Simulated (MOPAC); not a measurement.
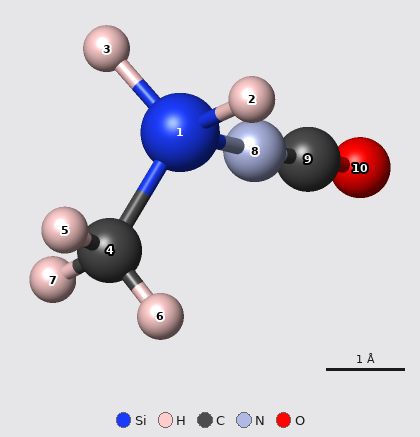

Fig. 1: The input geometry (ball-and-stick view, seen at a tilt; atoms are numbered from 1 in the order of the input). Bond lengths as drawn: C–H 1.10 to 1.11 Å, C–N 1.21 Å, C–O 1.19 Å, C–Si 1.84 Å, H–Si 1.46 Å and N–Si 1.74 Å.

**Run report: C2H5NOSi, property calculation**

System: C2H5NOSi (SiH2Me(NCO)).
Method: PM6-DH+, closed shell, dispersion DH+, COSMO solvent methanol (MOPAC 23.2.5).

The geometry was optimised with PM6-DH+.

**Input file (calc.mop)**
```
PM6-DH+ EPS=32.6 VECTORS PL 1SCF PI THREADS=1 AUX(PRECISION=6)
C2H5NOSi

Si     0.624854 +1     0.086760 +1     0.454696 +1
H      0.643858 +1     0.070021 +1     1.919428 +1
H      1.992112 +1     0.038262 +1    -0.068986 +1
C     -0.235544 +1     1.595817 +1    -0.151904 +1
H      0.337768 +1     2.471217 +1     0.227916 +1
H     -1.267181 +1     1.703931 +1     0.219467 +1
H     -0.276426 +1     1.693371 +1    -1.247379 +1
N     -0.145599 +1    -1.391612 +1    -0.059335 +1
C     -0.644562 +1    -2.443128 +1    -0.381359 +1
O     -1.131312 +1    -3.475956 +1    -0.700798 +1
```

Machine: 1 thread of Arm Neoverse N1, 54 GiB of memory available, shared host.

Launched with:
```bash
mopac calc.mop
```

**The program's output**
```
MOPAC v23.2.5
PM6-DH+ CALCULATION RESULTS

 *  PM6-DH+    - CORRECT DISPERSION AND HYDROGEN BOND TERMS USING PM6-DH+
 *  EPS=32.6   - USE COSMO IMPLICIT SOLVATION MODEL
 *  1SCF       - DO 1 SCF AND THEN STOP
 *  THREADS=1  - MULTI-THREADING NOT USED
 *  AUX        - OUTPUT AUXILIARY INFORMATION
 *  VECTORS    - FINAL EIGENVECTORS TO BE PRINTED
 *  PI         - BONDS MATRIX, SPLIT INTO SIGMA-PI-DELL COMPONENTS, TO BE PRINTED
 *  PL         - MONITOR CONVERGENCE IN DENSITY MATRIX
PM6-DH+ EPS=32.6 VECTORS PL 1SCF PI THREADS=1 AUX(PRECISION=6)
 C2H5NOSi

   ATOM   CHEMICAL          X               Y               Z
  NUMBER   SYMBOL      (ANGSTROMS)     (ANGSTROMS)     (ANGSTROMS)

     1      Si          0.62485400  *   0.08676000  *   0.45469600  *
     2       H          0.64385800  *   0.07002100  *   1.91942800  *
     3       H          1.99211200  *   0.03826200  *  -0.06898600  *
     4       C         -0.23554400  *   1.59581700  *  -0.15190400  *
     5       H          0.33776800  *   2.47121700  *   0.22791600  *
     6       H         -1.26718100  *   1.70393100  *   0.21946700  *
     7       H         -0.27642600  *   1.69337100  *  -1.24737900  *
     8       N         -0.14559900  *  -1.39161200  *  -0.05933500  *
     9       C         -0.64456200  *  -2.44312800  *  -0.38135900  *
    10       O         -1.13131200  *  -3.47595600  *  -0.70079800  *

          CARTESIAN COORDINATES

    NO.       ATOM           X           Y           Z

     1        Si          0.6249      0.0868      0.4547
     2         H          0.6439      0.0700      1.9194
     3         H          1.9921      0.0383     -0.0690
     4         C         -0.2355      1.5958     -0.1519
     5         H          0.3378      2.4712      0.2279
     6         H         -1.2672      1.7039      0.2195
     7         H         -0.2764      1.6934     -1.2474
     8         N         -0.1456     -1.3916     -0.0593
     9         C         -0.6446     -2.4431     -0.3814
    10         O         -1.1313     -3.4760     -0.7008

 "Third-Generation Hydrogen-Bonding Corrections for Semiempirical QM Methods and Force Fields"

           Empirical Formula: C2 H5 N O Si  =    10 atoms

      MOLECULAR POINT GROUP   :   Cs

      RHF CALCULATION, NO. OF DOUBLY OCCUPIED LEVELS = 14

          *********************************************
          *                                           *
          *                 WARNING                   *
          *                                           *
          *********************************************

          Dispersion parameters missing for Silicon

          *********************************************
          *                                           *
          *              END OF WARNING               *
          *                                           *
          *********************************************

 ITERATION   1 PLS= 0.100E+01 0.000E+00 ENERGY     4324.418578 DELTAE 4224.4185778
 ITERATION   2 PLS= 0.108E+01 0.000E+00 ENERGY        1.508691 DELTAE-4322.9098867
 ITERATION   3 PLS= 0.650E-01 0.000E+00 ENERGY      -30.432478 DELTAE  -31.9411693
 ITERATION   4 PLS= 0.429E-01 0.000E+00 ENERGY      -82.519576 DELTAE  -52.0870973
 ITERATION   5 PLS= 0.346E-01 0.000E+00 ENERGY      -61.811611 DELTAE   20.7079644
 ITERATION   6 PLS= 0.169E-01 0.000E+00 ENERGY      -62.417996 DELTAE   -0.6063852
 ITERATION   7 PLS= 0.108E-01 0.000E+00 ENERGY      -63.275423 DELTAE   -0.8574271
 ITERATION   8 PLS= 0.192E-02 0.000E+00 ENERGY      -62.691911 DELTAE    0.5835122
 ITERATION   9 PLS= 0.113E-02 0.000E+00 ENERGY      -62.694956 DELTAE   -0.0030442
 ITERATION  10 PLS= 0.611E-03 0.000E+00 ENERGY      -62.697328 DELTAE   -0.0023722
 ITERATION  11 PLS= 0.799E-04 0.000E+00 ENERGY      -62.696086 DELTAE    0.0012421
 ITERATION  12 PLS= 0.466E-04 0.000E+00 ENERGY      -62.696091 DELTAE   -0.0000059
 ITERATION   1 PLS= 0.265E-04 0.000E+00 ENERGY      -65.721550 DELTAE -165.7215501
 ITERATION   2 PLS= 0.198E-01 0.000E+00 ENERGY      -66.224280 DELTAE   -0.5027304
 ITERATION   3 PLS= 0.633E-02 0.000E+00 ENERGY      -66.310897 DELTAE   -0.0866164
 ITERATION   4 PLS= 0.288E-02 0.000E+00 ENERGY      -66.367069 DELTAE   -0.0561721
 ITERATION   5 PLS= 0.350E-03 0.000E+00 ENERGY      -66.341070 DELTAE    0.0259988
 ITERATION   6 PLS= 0.208E-03 0.000E+00 ENERGY      -66.341183 DELTAE   -0.0001129
 ITERATION   7 PLS= 0.124E-03 0.000E+00 ENERGY      -66.341336 DELTAE   -0.0001527

 -------------------------------------------------------------------------------
 PM6-DH+ EPS=32.6 VECTORS PL 1SCF PI THREADS=1 AUX(PRECISION=6)
 C2H5NOSi

     1SCF WAS SPECIFIED, SO BFGS WAS NOT USED
     SCF FIELD WAS ACHIEVED

                              PM6-DH+ CALCULATION

          FINAL HEAT OF FORMATION =        -66.34124 KCAL/MOL =    -277.57176 KJ/MOL
          VAN DER WAALS AREA      =        130.34 SQUARE ANGSTROMS

          DIELECTRIC ENERGY       =         -0.19442 EV
          COSMO AREA              =        130.34 SQUARE ANGSTROMS
          COSMO VOLUME            =        116.52 CUBIC ANGSTROMS

          IONIZATION POTENTIAL    =         10.605663 EV
          HOMO LUMO ENERGIES (EV) =        -10.606  0.069
          NO. OF FILLED LEVELS    =         14
          MOLECULAR WEIGHT        =         87.1531         POINT GROUP:  Cs

          MOLECULAR DIMENSIONS (Angstroms)

            Atom       Atom       Distance
            O    10    H     5     6.19593
            H     7    H     2     3.57241
            H     6    H     3     3.38342

          SCF CALCULATIONS        =          2

          WALL-CLOCK TIME         =      0.016 SECONDS
          COMPUTATION TIME        =      0.018 SECONDS

   ATOM   CHEMICAL          X               Y               Z
  NUMBER   SYMBOL      (ANGSTROMS)     (ANGSTROMS)     (ANGSTROMS)

     1      Si          0.62485400  *   0.08676000  *   0.45469600  *
     2       H          0.64385800  *   0.07002100  *   1.91942800  *
     3       H          1.99211200  *   0.03826200  *  -0.06898600  *
     4       C         -0.23554400  *   1.59581700  *  -0.15190400  *
     5       H          0.33776800  *   2.47121700  *   0.22791600  *
     6       H         -1.26718100  *   1.70393100  *   0.21946700  *
     7       H         -0.27642600  *   1.69337100  *  -1.24737900  *
     8       N         -0.14559900  *  -1.39161200  *  -0.05933500  *
     9       C         -0.64456200  *  -2.44312800  *  -0.38135900  *
    10       O         -1.13131200  *  -3.47595600  *  -0.70079800  *

                             CARTESIAN COORDINATES

   1   Si        0.624854000     0.086760000     0.454696000
   2    H        0.643858000     0.070021000     1.919428000
   3    H        1.992112000     0.038262000    -0.068986000
   4    C       -0.235544000     1.595817000    -0.151904000
   5    H        0.337768000     2.471217000     0.227916000
   6    H       -1.267181000     1.703931000     0.219467000
   7    H       -0.276426000     1.693371000    -1.247379000
   8    N       -0.145599000    -1.391612000    -0.059335000
   9    C       -0.644562000    -2.443128000    -0.381359000
  10    O       -1.131312000    -3.475956000    -0.700798000

           Empirical Formula: C2 H5 N O Si  =    10 atoms

      MOLECULAR POINT GROUP   :   Cs

                EIGENVECTORS

   Root No.       6         7         8         9        10        11        12        13

                 1 a"      6 a'      7 a'      2 a"      8 a'      3 a"      9 a'     10 a'

               -16.659   -16.620   -14.804   -13.832   -13.358   -11.924   -11.680   -10.697

  S  Si    1   -0.0031   -0.0400    0.3513   -0.0056   -0.1762   -0.0038   -0.0377    0.0053
  Px Si    1   -0.0636    0.0636    0.2382   -0.1556   -0.0048   -0.2057    0.2030    0.1766
  Py Si    1    0.0011   -0.0119    0.1919    0.0008   -0.0041   -0.0041   -0.1982   -0.1512
  Pz Si    1    0.0907    0.0446    0.1704    0.2171   -0.0040    0.3146    0.1327    0.2132
  x2 Si    1    0.0098   -0.0441    0.0781   -0.0033   -0.1507   -0.0636   -0.0218    0.1644
  xz Si    1   -0.0070   -0.0314   -0.0762    0.0044   -0.0112    0.0485   -0.0856   -0.0321
  z2 Si    1   -0.0158   -0.0114    0.0865    0.0010   -0.0866    0.1132    0.0223    0.1996
  yz Si    1   -0.0437   -0.0233   -0.0637    0.0574    0.0600   -0.1053    0.0131    0.1229
  xy Si    1    0.0304   -0.0328   -0.0989   -0.0381    0.0913    0.0795    0.0094    0.1425
  S   H    2    0.0386    0.0022    0.2992    0.1311   -0.1305    0.2799    0.0939    0.3018
  S   H    3   -0.0426    0.0018    0.2858   -0.1415   -0.1271   -0.2766    0.1040    0.1305
  S   C    4    0.0004    0.0284   -0.0351    0.0007    0.0041   -0.0019   -0.0275   -0.1213
  Px  C    4   -0.0219    0.0113    0.2968   -0.4169    0.4389    0.1231   -0.2329   -0.2339
  Py  C    4    0.0011    0.0568   -0.0406    0.0013    0.4789    0.0131    0.2735    0.5368
  Pz  C    4    0.0299    0.0072    0.2148    0.5957    0.3028   -0.1983   -0.1517   -0.1888
  S   H    5   -0.0000    0.0458    0.1251   -0.0069    0.4897    0.0032    0.0124    0.1181
  S   H    6    0.0216    0.0102   -0.1541    0.4122   -0.1852   -0.1282    0.1229    0.0899
  S   H    7   -0.0202    0.0103   -0.1673   -0.4025   -0.1950    0.1359    0.1161    0.1165
  S   N    8   -0.0001   -0.0219   -0.2148    0.0026    0.1294    0.0008    0.0012    0.0087
  Px  N    8   -0.2498    0.2674   -0.1383   -0.0413    0.1023   -0.3013    0.4518   -0.2077
  Py  N    8    0.0053   -0.2818   -0.3351    0.0056    0.1091    0.0032   -0.2980    0.1914
  Pz  N    8    0.3607    0.1893   -0.0873    0.0616    0.0675    0.4640    0.2925   -0.2692
  S   C    9    0.0003   -0.0054    0.0888   -0.0014   -0.0487   -0.0006   -0.0053   -0.0033
  Px  C    9   -0.3393    0.4464    0.0483    0.0218   -0.0417   -0.0376    0.0711   -0.0668
  Py  C    9    0.0107   -0.2385    0.2147   -0.0030   -0.0650   -0.0006   -0.0543    0.0536
  Pz  C    9    0.4937    0.3114    0.0287   -0.0326   -0.0277    0.0565    0.0458   -0.0851
  S   O   10    0.0032    0.0702    0.1550   -0.0014   -0.0439   -0.0004   -0.0024   -0.0012
  Px  O   10   -0.3733    0.4252   -0.1858    0.0810   -0.0141    0.2836   -0.4009    0.1669
  Py  O   10    0.0052   -0.4064   -0.1667   -0.0008    0.1120    0.0014    0.2724   -0.1403
  Pz  O   10    0.5367    0.2995   -0.1282   -0.1112   -0.0106   -0.4319   -0.2593    0.2139

   Root No.      14        15        16        17        18        19        20        21

                 4 a"     11 a'     12 a'      5 a"     13 a'     14 a'      6 a"      7 a"

               -10.606     0.069     0.285     0.314     1.011     1.242     1.567     2.623

  S  Si    1    0.0060   -0.1109   -0.1953   -0.0293    0.0209    0.2801    0.0062    0.0072
  Px Si    1    0.2511    0.1607    0.4479    0.2065    0.1551    0.0307   -0.2350    0.1731
  Py Si    1   -0.0387    0.6379    0.1203    0.0159   -0.3345    0.0983    0.0013    0.0055
  Pz Si    1   -0.2629    0.0996    0.3506   -0.1572    0.1054    0.0050    0.3381   -0.2774
  x2 Si    1    0.2092    0.1322   -0.2126   -0.2053    0.2660   -0.2650    0.2224   -0.2051
  xz Si    1   -0.1443    0.1727    0.2031    0.1643    0.7317    0.2304   -0.1717    0.1895
  z2 Si    1   -0.2517   -0.0126   -0.2862    0.2426   -0.1709   -0.2409   -0.4219    0.3802
  yz Si    1   -0.0316    0.2556   -0.1143    0.3194   -0.1392    0.2412    0.6050    0.4278
  xy Si    1    0.0645    0.3687   -0.0581   -0.2350   -0.1892    0.3940   -0.4074   -0.2899
  S   H    2   -0.3537    0.0471    0.0248    0.0534   -0.0438   -0.1489   -0.0547   -0.0001
  S   H    3    0.4540    0.0471    0.0405   -0.0459   -0.0443   -0.1474    0.0524   -0.0093
  S   C    4   -0.0265   -0.0365    0.0863    0.0120    0.0531   -0.0823   -0.0011   -0.0046
  Px  C    4   -0.1169   -0.0402    0.0105   -0.0127    0.0316   -0.0820    0.0315   -0.0204
  Py  C    4    0.1167   -0.0489   -0.1462   -0.0198   -0.0127    0.0950   -0.0006    0.0081
  Pz  C    4    0.0555   -0.0270    0.0040    0.0199    0.0224   -0.0539   -0.0450    0.0224
  S   H    5    0.0250   -0.0592   -0.0561   -0.0084    0.0924   -0.0473    0.0000    0.0024
  S   H    6    0.0891    0.0014    0.0353    0.0106   -0.0168    0.0199   -0.1267   -0.0012
  S   H    7   -0.0438    0.0021    0.0391   -0.0001   -0.0183    0.0143    0.1267   -0.0053
  S   N    8   -0.0018    0.1981    0.1909    0.0267   -0.0607   -0.2868   -0.0098    0.0018
  Px  N    8   -0.3104   -0.0909    0.0972    0.1710   -0.1239    0.1441    0.0068   -0.2468
  Py  N    8    0.0445    0.0607   -0.1043   -0.0183    0.1069    0.0969    0.0071   -0.0110
  Pz  N    8    0.3343   -0.0622    0.1151   -0.2099   -0.0865    0.1007   -0.0036    0.3791
  S   C    9    0.0012   -0.1418   -0.1726   -0.0213    0.0645    0.4513    0.0175   -0.0179
  Px  C    9   -0.1004    0.2650   -0.2959   -0.4248    0.2043   -0.0704    0.0040    0.2216
  Py  C    9    0.0151   -0.2128    0.1892    0.0367   -0.1345    0.1461    0.0009    0.0095
  Pz  C    9    0.1088    0.1869   -0.3193    0.5106    0.1414   -0.0594   -0.0035   -0.3406
  S   O   10    0.0004    0.0196    0.0177    0.0024   -0.0107   -0.0497   -0.0025    0.0056
  Px  O   10    0.2427   -0.1018    0.1960    0.2286   -0.1214   -0.0652   -0.0058   -0.0892
  Py  O   10   -0.0341    0.2014   -0.0144   -0.0082    0.0265   -0.2829   -0.0101    0.0126
  Pz  O   10   -0.2611   -0.0739    0.1947   -0.2653   -0.0834   -0.0363   -0.0022    0.1546

              NET ATOMIC CHARGES AND DIPOLE CONTRIBUTIONS

  ATOM NO.   TYPE          CHARGE      No. of ELECS.   s-Pop       p-Pop       d-Pop
    1         Si           0.471526        3.5285     1.13282     1.60296     0.79270
    2          H           0.023072        0.9769     0.97693
    3          H           0.023331        0.9767     0.97667
    4          C          -0.764273        4.7643     1.08211     3.68216
    5          H           0.215364        0.7846     0.78464
    6          H           0.200057        0.7999     0.79994
    7          H           0.198133        0.8019     0.80187
    8          N          -0.525140        5.5251     1.55158     3.97356
    9          C           0.608647        3.3914     1.03319     2.35816
   10          O          -0.450716        6.4507     1.84696     4.60376
 DIPOLE           X         Y         Z       TOTAL
 POINT-CHG.     2.375     4.048     1.604     4.960
 HYBRID        -1.373    -0.420    -0.890     1.689
 SUM            1.002     3.629     0.714     3.832

          ATOMIC ORBITAL ELECTRON POPULATIONS

     Atom    s        px        py        pz      x^2-y^2     xz        z^2       yz        xy
    1 Si   1.13282   0.57411   0.37400   0.65484   0.22046   0.07971   0.26895   0.09336   0.13022
    2  H   0.97693
    3  H   0.97667
    4  C   1.08211   1.20751   1.27439   1.20027
    5  H   0.78464
    6  H   0.79994
    7  H   0.80187
    8  N   1.55158   1.37640   1.18437   1.41279
    9  C   1.03319   0.77905   0.80261   0.77650
   10  O   1.84696   1.61107   1.33792   1.65477

          SIGMA-PI BOND-ORDER MATRIX

                 S-SIGMA    P-SIGMA      P-PI     D-SIGMA      D-PI      D-DELL
                 Si  1      Si  1      Si  1      Si  1      Si  1      Si  1
------------------------------------------------------------------------------
 S-SIGMA Si  1   0.948767
 P-SIGMA Si  1   0.000000   1.796600
   P-PI  Si  1   0.000000   0.000000   0.210701
 D-SIGMA Si  1   0.000000   0.000000   0.000000   0.000000
   D-PI  Si  1   0.000000   0.000000   0.000000   0.000000   0.000000
  D-DELL Si  1   0.000000   0.000000   0.000000   0.000000   0.000000   0.000000
 S-SIGMA  H  2   0.294096   0.475007   0.003362   0.000000   0.000000   0.000000
 S-SIGMA  H  3   0.294710   0.475618   0.003421   0.000000   0.000000   0.000000
 S-SIGMA  C  4   0.055332   0.194088   0.001071   0.000000   0.000000   0.000000
 P-SIGMA  C  4   0.181023   0.255698   0.007279   0.000000   0.000000   0.000000
   P-PI   C  4   0.001622   0.000004   0.059239   0.000000   0.000000   0.000000
 S-SIGMA  H  5   0.000140   0.020882   0.007048   0.000000   0.000000   0.000000
 S-SIGMA  H  6   0.000394   0.006930   0.003475   0.000000   0.000000   0.000000
 S-SIGMA  H  7   0.000343   0.006565   0.003462   0.000000   0.000000   0.000000
 S-SIGMA  N  8   0.048468   0.236042   0.000790   0.000000   0.000000   0.000000
 P-SIGMA  N  8   0.070534   0.111126   0.000166   0.000000   0.000000   0.000000
   P-PI   N  8   0.000323   0.000301   0.103696   0.000000   0.000000   0.000000
 S-SIGMA  C  9   0.000040   0.002134   0.000240   0.000000   0.000000   0.000000
 P-SIGMA  C  9   0.000290   0.003658   0.000253   0.000000   0.000000   0.000000
   P-PI   C  9   0.000153   0.000435   0.009303   0.000000   0.000000   0.000000
 S-SIGMA  O 10   0.000029   0.000010   0.000006   0.000000   0.000000   0.000000
 P-SIGMA  O 10   0.001212   0.007747   0.000140   0.000000   0.000000   0.000000
   P-PI   O 10   0.000058   0.000355   0.007750   0.000000   0.000000   0.000000

                 S-SIGMA    S-SIGMA    S-SIGMA    P-SIGMA      P-PI     S-SIGMA
                  H  2       H  3       C  4       C  4       C  4       H  5
------------------------------------------------------------------------------
 S-SIGMA  H  2   0.808045
 S-SIGMA  H  3   0.009187   0.809409
 S-SIGMA  C  4   0.002501   0.002452   0.943145
 P-SIGMA  C  4   0.009375   0.009366   0.000000   2.546136
   P-PI   C  4   0.001299   0.001217   0.000000   0.000000   0.064469
 S-SIGMA  H  5   0.000090   0.000097   0.217944   0.683821   0.000041   0.936268
 S-SIGMA  H  6   0.000003   0.001207   0.232546   0.693776   0.000026   0.002100
 S-SIGMA  H  7   0.001221   0.000002   0.233728   0.694118   0.000039   0.002127
 S-SIGMA  N  8   0.003862   0.004005   0.000365   0.005514   0.000000   0.001260
 P-SIGMA  N  8   0.001351   0.001250   0.001117   0.001540   0.000073   0.000190
   P-PI   N  8   0.000017   0.000019   0.000296   0.000013   0.000152   0.000015
 S-SIGMA  C  9   0.001584   0.001669   0.000214   0.001234   0.000294   0.000071
 P-SIGMA  C  9   0.000079   0.000086   0.000000   0.000101   0.000110   0.000003
   P-PI   C  9   0.003787   0.003857   0.001078   0.002324   0.000230   0.000254
 S-SIGMA  O 10   0.000025   0.000026   0.000009   0.000009   0.000013   0.000000
 P-SIGMA  O 10   0.000071   0.000078   0.000001   0.000153   0.000014   0.000046
   P-PI   O 10   0.001129   0.001141   0.000404   0.000793   0.000096   0.000139

                 S-SIGMA    S-SIGMA    S-SIGMA    P-SIGMA      P-PI     S-SIGMA
                  H  6       H  7       N  8       N  8       N  8       C  9
------------------------------------------------------------------------------
 S-SIGMA  H  6   0.943055
 S-SIGMA  H  7   0.002215   0.944216
 S-SIGMA  N  8   0.000000   0.000000   0.574530
 P-SIGMA  N  8   0.000074   0.000077   0.000000   0.885317
   P-PI   N  8   0.000123   0.000125   0.000000   0.000000   1.425125
 S-SIGMA  C  9   0.000001   0.000001   0.101678   0.407009   0.000004   0.991085
 P-SIGMA  C  9   0.000043   0.000044   0.164610   0.269011   0.000001   0.000000
   P-PI   C  9   0.000078   0.000081   0.000023   0.000011   1.071177   0.000000
 S-SIGMA  O 10   0.000000   0.000000   0.005435   0.003325   0.000001   0.029193
 P-SIGMA  O 10   0.000013   0.000014   0.002464   0.018460   0.000001   0.445721
   P-PI   O 10   0.000053   0.000055   0.000014   0.000004   0.248862   0.000000

                 P-SIGMA      P-PI     S-SIGMA    P-SIGMA      P-PI
                  C  9       C  9       O 10       O 10       O 10
------------------------------------------------------------------
 P-SIGMA  C  9   0.956385
   P-PI   C  9   0.000000   1.854801
 S-SIGMA  O 10   0.147461   0.000000   0.185541
 P-SIGMA  O 10   0.370635   0.000001   0.000000   0.846771
   P-PI   O 10   0.000000   0.762008   0.000000   0.000000   1.022862

 *                    *
 * JOB ENDED NORMALLY *
 *                    *

 TOTAL JOB TIME:             0.02 SECONDS

 == MOPAC DONE ==
```

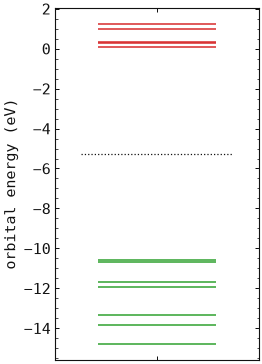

Fig. 2: Orbital energies near the frontier; the dotted line parts filled from empty levels, and levels within 0.02 eV of each other stand side by side. Highest filled −10.61 eV, lowest empty 0.07 eV, 10.68 eV apart.

**Summary**

```json
{"quantity": "outcome", "value": "converged"}
{"quantity": "heat of formation", "value": "−66.34 kcal/mol"}
{"quantity": "basis functions", "value": "30"}
{"quantity": "HOMO", "value": "−10.61 eV"}
{"quantity": "LUMO", "value": "0.07 eV"}
{"quantity": "dipole moment", "value": "3.83 D"}
{"quantity": "peak memory", "value": "0.086 GiB"}
```

**Notes**

MOPAC's energies along a path are heats of formation.
